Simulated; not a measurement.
# What relaxation does to 63SiO₂–14B₂O₃–11Na₂O–11CaO (mol %) glass

A 63SiO₂–14B₂O₃–11Na₂O–11CaO (mol %) glass at 2.61 g/cm³. 111 atoms were held at 3000 K as a melt, then quenched to 300 K at 10 K/ps, with Guillot and Sator's pair potential (2007) with the boron terms of Wang and co-workers (2018). After that cell and atoms were relaxed with PBEsol. The plots compare the cell that the potential left with the relaxed one, as smoothed shares.

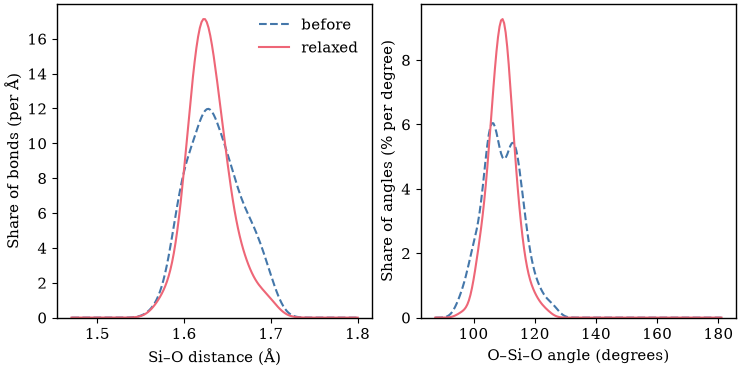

The mean Si–O bond goes from 1.635 to 1.629 Å, and its spread from 0.030 to 0.024 Å. The O–Si–O angles average 109.3° before and 109.4° after, with standard deviations of 6.3° and 4.4°. The relaxation frees 116 meV per atom; the start was a snapshot at 300 K, so about 39 meV of it is heat, and part of the first spread is thermal motion. No Si atom changes its number of O neighbours.

Unless a measurement is named, the values are calculated.

Measured cost of the runs behind these results (PBEsol, Na8Ca4Si22B10O67, 111 atoms, k-mesh 1×1×1, cutoff 420 eV), all on 4 threads of Intel Xeon Platinum 8559C (Emerald Rapids), shared host:

| run | wall time |
| --- | --- |
| SCF | 9.5 s |
| cell relaxation | 7.1 min |
